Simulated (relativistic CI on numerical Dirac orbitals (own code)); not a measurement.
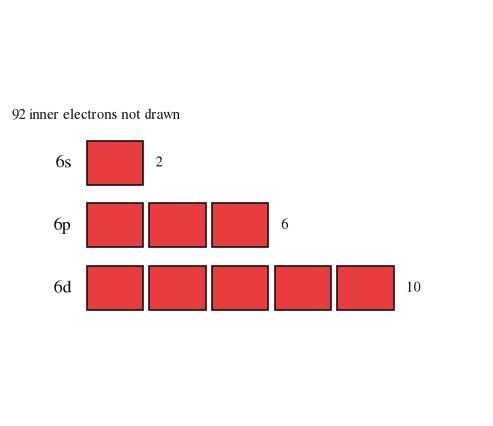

Figure 1. The outer shells of the leading configuration of the lowest level: a box for each of the 2l + 1 orbitals, shaded by the share of the shell that is filled, with the electron count at the right.

# Relativistic CI calculation for Og⁸⁺

System: Og⁸⁺.
Method: Dirac-Coulomb-Breit CI, KLI orbitals optimised for each configuration, model QED (radiative potential, 1s self-energy scaled to tabulated hydrogen-like ionisation energies), valence Slater integrals scaled by 0.9 (relativistic CI on numerical Dirac orbitals, in-house).

## The input
```
atom Og  Z=118  charge=8  electrons=110
nucleus A=295  rms_radius_fm=6.1352
hamiltonian dirac-coulomb  breit=on  qed=on  c_scale=1
orbitals kli  potential=per-configuration
slater_scale 0.9
correlation none
mixing on
configurations
  [Rn] 5f14 6d9 7s
  [Rn] 5f14 6d8 7s2
  [Rn] 5f14 6d10
  [Rn] 5f14 6d9 7p
  [Rn] 5f14 6d9 7d
  [Rn] 5f14 6d8 6f 7s
  [Rn] 5f14 6d8 7s 7p
  [Rn] 5f14 6d7 7s2 7p
  [Rn] 5f14 6d9 6f
  [Rn] 5f14 6d9 7f
  [Xe] 4f14 5d10 5f14 6s2 6p5 6d10 7s
  [Rn] 5f14 6d7 6f 7s2
  [Rn] 5f14 6d9 7g
  [Rn] 5f14 6d9 8s
end
```

The run was one of a batch that the task file lists, launched with:
```bash
python <driver script> task.json out
```

The program writes its results to a structured record and prints no log; tables and figures of this report are taken from that record.

## The lowest 20 levels

| Configuration | Level | E (eV) | LS purity (%) | Landé g | Lifetime (s; – stable or not computed) |
| --- | --- | --- | --- | --- | --- |
| 6d¹⁰ | ¹S₀ | 0 | 100 | – | – |
| 6d⁹ 7s | ³D₃ | 11.55 | 100 | 1.333 | – |
| 6d⁹ 7s | [(6d₅/₂)⁵ 7s] J = 2 | 12.53 | 52 | 1.085 | 1.2×10⁻³ |
| 6d⁹ 7s | ³D₁ | 18.64 | 100 | 0.498 | 4.0×10⁻⁴ |
| 6d⁹ 7s | [(6d₃/₂)³ 7s] J = 2 | 19.26 | 49 | 1.080 | 1.1×10⁻⁴ |
| 6d⁸ 7s² | [(6d₅/₂)⁴] J = 4 | 24.79 | 88 | 1.220 | 4.8×10⁻⁴ |
| 6d⁸ 7s² | [(6d₅/₂)⁴] J = 2 | 26.22 | 45 | 1.179 | 2.2×10⁻⁴ |
| 6d⁹ 7p | [(6d₅/₂)⁵ 7p₁/₂] J = 2 | 27.14 | 51 | 1.304 | 4.7×10⁻¹⁰ |
| 6d⁹ 7p | [(6d₅/₂)⁵ 7p₁/₂] J = 3 | 27.67 | 45 | 1.108 | 4.5×10⁻¹⁰ |
| 6d⁸ 7s² | [(6d₅/₂)⁴] J = 0 | 28.65 | 56 | – | 1.7×10⁻⁴ |
| 6d⁸ 7s² | ³F₃ | 31.49 | 100 | 1.083 | 3.7×10⁻⁶ |
| 6d⁸ 7s² | [(6d₃/₂)³ (6d₅/₂)⁵] J = 2 | 32.80 | 49 | 1.131 | 1.6×10⁻⁶ |
| 6d⁸ 7s² | ³P₁ | 33.34 | 100 | 1.500 | 1.1×10⁻⁶ |
| 6d⁸ 7s² | [(6d₃/₂)³ (6d₅/₂)⁵] J = 4 | 33.64 | 88 | 1.029 | 1.3×10⁻⁶ |
| 6d⁹ 7p | [(6d₃/₂)³ 7p₁/₂] J = 2 | 34.17 | 72 | 0.761 | 4.7×10⁻¹⁰ |
| 6d⁹ 7p | [(6d₃/₂)³ 7p₁/₂] J = 1 | 35.42 | 46 | 0.852 | 9.7×10⁻¹¹ |
| 6d⁸ 7s 7p | [(6d₅/₂)⁴ 7s 7p₁/₂] J = 4 | 37.11 | 45 | 1.359 | 8.1×10⁻⁹ |
| 6d⁸ 7s 7p | [(6d₅/₂)⁴ 7s 7p₁/₂] J = 5 | 38.74 | 41 | 1.253 | 1.2×10⁻⁹ |
| 6d⁸ 7s 7p | [(6d₅/₂)⁴ 7s 7p₁/₂] J = 2 | 38.78 | 24 | 1.382 | 3.7×10⁻⁹ |
| 6d⁸ 7s² | [(6d₃/₂)²] J = 2 | 39.33 | 56 | 0.853 | 1.3×10⁻⁶ |

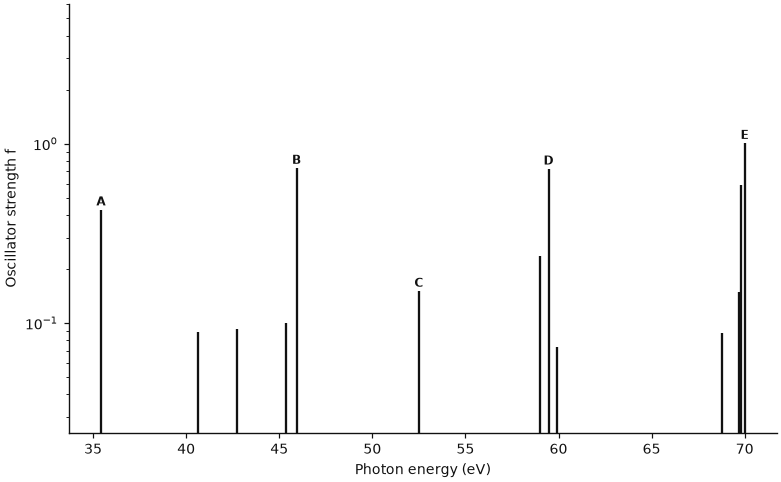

Figure 2. Absorption lines from the lowest level (oscillator strengths f) for Og⁸⁺ (oganesson, Z = 118). A: 6d⁹ 7p [(6d₃/₂)³ 7p₁/₂] J = 1 ← 6d¹⁰ ¹S₀, 35.42 eV, f = 0.43; B: 6d⁹ 7p [(6d₅/₂)⁵ 7p₃/₂] J = 1 ← 6d¹⁰ ¹S₀, 45.93 eV, f = 0.73; C: 6d⁹ 7p [(6d₃/₂)³ 7p₃/₂] J = 1 ← 6d¹⁰ ¹S₀, 52.50 eV, f = 0.15; D: 6d⁹ 6f J = 1 (odd, mixed, level 91) ← 6d¹⁰ ¹S₀, 59.47 eV, f = 0.72; E: 6d⁸ 7s 6f [(6d₅/₂)⁴ 7s 6f₅/₂] J = 1 ← 6d¹⁰ ¹S₀, 70.00 eV, f = 1.0. The strongest, E, lies in the extreme ultraviolet region.

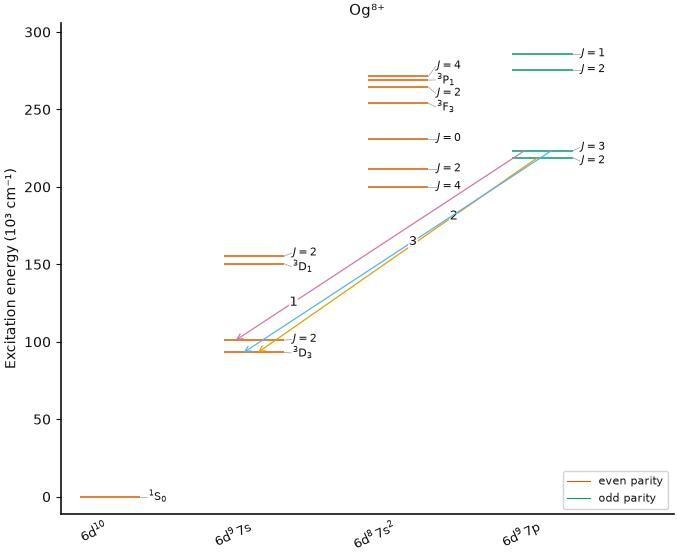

Figure 3. Levels of Og⁸⁺ (oganesson, Z = 118) with 3 numbered transitions. Rates are at computed energies, in the length gauge.

```
No.                          Upper                       Lower  Type  λ (vacuum)  A (s⁻¹)
  1  6d⁹ 7p [(6d₅/₂)⁵ 7p₁/₂] J = 3  6d⁹ 7s [(6d₅/₂)⁵ 7s] J = 2    E1    81.87 nm  1.1×10⁹
  2  6d⁹ 7p [(6d₅/₂)⁵ 7p₁/₂] J = 2                  6d⁹ 7s ³D₃    E1    79.51 nm  1.8×10⁹
  3  6d⁹ 7p [(6d₅/₂)⁵ 7p₁/₂] J = 3                  6d⁹ 7s ³D₃    E1    76.90 nm  1.1×10⁹
```

Line 2 has the largest rate; it falls in the extreme ultraviolet region.

## Summary

| quantity | value |
| --- | --- |
| outcome | converged |
| lowest level | 6d¹⁰ ¹S₀ |
| first excited level | 6d⁹ 7s ³D₃, 93,154 cm⁻¹ |
| ionisation energy | 149.446 eV |
| levels computed | 680 |
| SCF iterations | 121 |
| hardware | 1 thread of Arm Neoverse V2, 24 GiB of memory available, shared host |
| wall time | 2 s |

## Remarks

To bear in mind: configurations can be misplaced by up to about 7 % of their energy; only a limited list of configurations is included, so lower levels can be missing; first configuration taken from a lighter isoelectronic ion; only lines among the lowest 200 of 680 levels are drawn, so those from 6d⁷ 7s² 7p, 6d⁸ 7s 6f and 6d⁹ 8s are incomplete.
